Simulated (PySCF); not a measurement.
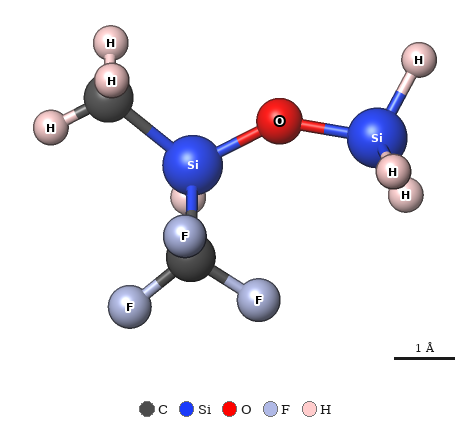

**Figure 1.** The structure (ball-and-stick view, seen at a tilt). Bond lengths as drawn: C–F 1.34 to 1.35 Å, C–H 1.10 Å, C–Si 1.85 to 1.93 Å, H–Si 1.49 Å and O–Si 1.65 to 1.67 Å.

Excited-state calculation, with input and output: C2H7F3OSi2

System: C2H7F3OSi2.
Method: TDDFT B3LYP/def2-SVPD, vertical, gas phase, core orbitals frozen in the response (PySCF 2.14.0).

The geometry comes from this level: PBE0-D3(BJ)/def2-SVP.

## What the program printed
```
coarse grid: 14104 points
cycle   1  E = -1033.4330154497  dE =  8.294e-01  |g| = 1.122e+00  |ddm| = 5.143e+00
cycle   2  E = -1032.9281942036  dE =  5.048e-01  |g| = 1.992e+00  |ddm| = 3.030e+00
cycle   3  E = -1033.6557412745  dE = -7.275e-01  |g| = 1.886e-01  |ddm| = 2.088e+00
cycle   4  E = -1033.6617740845  dE = -6.033e-03  |g| = 9.602e-02  |ddm| = 3.484e-01
cycle   5  E = -1033.6634497791  dE = -1.676e-03  |g| = 1.520e-02  |ddm| = 7.929e-02
cycle   6  E = -1033.6634947800  dE = -4.500e-05  |g| = 4.788e-03  |ddm| = 2.236e-02
cycle   7  E = -1033.6635001688  dE = -5.389e-06  |g| = 7.189e-04  |ddm| = 5.996e-03
final grid: 129896 points
cycle   8  E = -1033.8030521143  dE = -2.859e-05  |g| = 6.387e-03  |ddm| = 7.284e-02
cycle   9  E = -1033.8030442903  dE =  7.824e-06  |g| = 9.293e-03  |ddm| = 1.285e-02
cycle  10  E = -1033.8030596851  dE = -1.539e-05  |g| = 5.906e-04  |ddm| = 7.209e-03
cycle  11  E = -1033.8030597531  dE = -6.800e-08  |g| = 2.246e-04  |ddm| = 9.059e-04
cycle  12  E = -1033.8030597622  dE = -9.060e-09  |g| = 6.952e-05  |ddm| = 2.753e-04
cycle  13  E = -1033.8030597630  dE = -8.063e-10  |g| = 2.256e-05  |ddm| = 9.097e-05
```

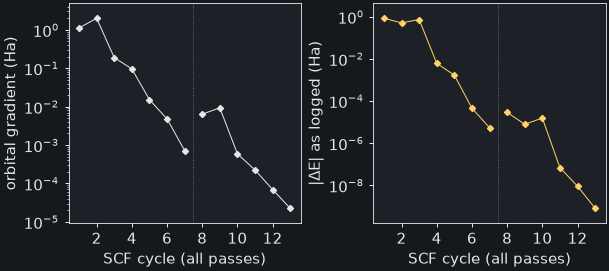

**Figure 2.** Convergence of the self-consistent field: orbital gradient and size of the energy change against the SCF cycle. The dotted line marks the change from a coarse to the final integration grid. The first 7 cycles use a coarse grid, the final grid takes over at cycle 8, and the field converges after 13 cycles in all.

```
converged SCF energy = -1033.8030597630

Static polarisability (au): isotropic 82.096, principal 75.599 80.339 90.349

Singlet excitations
state   eV       nm        f      main configurations
  1   7.1374    173.7   0.00025   H->L 0.93
  2   7.2863    170.2   0.00105   H-1->L 0.93
  3   7.9869    155.2   0.01235   H->L+1 0.94
  4   8.0535    154.0   0.00439   H-2->L 0.85
  5   8.1555    152.0   0.06640   H-1->L+1 0.88
  6   8.1929    151.3   0.00975   H-3->L 0.69, H-1->L+3 0.10
  7   8.2362    150.5   0.04191   H->L+2 0.86
  8   8.3833    147.9   0.10129   H-1->L+2 0.94
  9   8.4528    146.7   0.00704   H->L+3 0.79, H-3->L 0.09
 10   8.5776    144.5   0.01510   H-1->L+3 0.78, H-3->L 0.11

Triplet excitations (Tamm-Dancoff, eV): 6.8331 6.9782 7.6093 7.7365
Vertical ionisation energy (delta-SCF) = 10.6248 eV
```

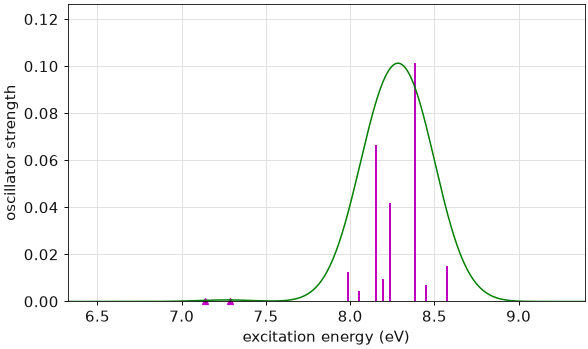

**Figure 3.** Computed excitations as sticks (degenerate states added up, dark ones marked on the axis), with a Gaussian envelope of 0.35 eV full width at half maximum, scaled to the tallest. Of the 10 states the lowest lies at 7.14 eV (f = 0.000); the strongest line is at 8.38 eV, or 148 nm (f = 0.101).

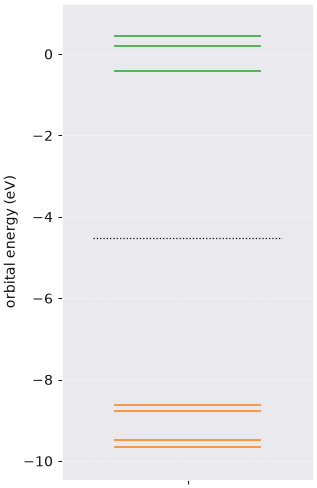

**Figure 4.** Orbital energies near the frontier; the dotted line parts filled from empty levels, and levels within 0.02 eV of each other stand side by side. Highest filled −8.63 eV, lowest empty −0.41 eV, 8.22 eV apart.

This output came from the following input.

## The input
```
{"job": {"kind": "uv", "xc": "B3LYP", "basis": "def2-SVPD", "ip": true, "dynamic": true}, "charge": 0, "multiplicity": 1}
C     -1.176342     1.866406    -0.612950
Si    -0.420782     0.175309    -0.659044
O      1.161429     0.222078    -0.189927
Si     2.435583    -0.719251     0.327741
C     -1.314311    -0.963452     0.620532
F     -1.401308    -0.390882     1.832779
F     -2.562151    -1.282727     0.243396
F     -0.641047    -2.119192     0.783315
H     -2.231365     1.828178    -0.925598
H     -1.129712     2.277586     0.406744
H     -0.640306     2.550252    -1.288455
H     -0.561386    -0.498502    -1.980981
H      2.541081    -1.947615    -0.514100
H      3.678605     0.090028     0.192221
H      2.239784    -1.104895     1.754364
```

The first line tells a small driver script what to run in PySCF; the rest is the geometry in Å.

Launched with:
```bash
OMP_NUM_THREADS=1 python <driver script> task.json out
```

## Results in brief

```csv
quantity,value
outcome,converged
total energy,−1033.803060 hartree
HOMO,−8.63 eV
LUMO,−0.41 eV
dipole moment,2.24 D
mean polarisability,82.10 a.u.
vertical ionisation energy,10.62 eV
lowest singlet excitation,7.14 eV
hardware,"1 CPU thread, shared host"
wall time,6.7 min
peak memory,1.1 GiB
```

Hardware used: one thread of Arm Neoverse V2. The machine was shared with other jobs.
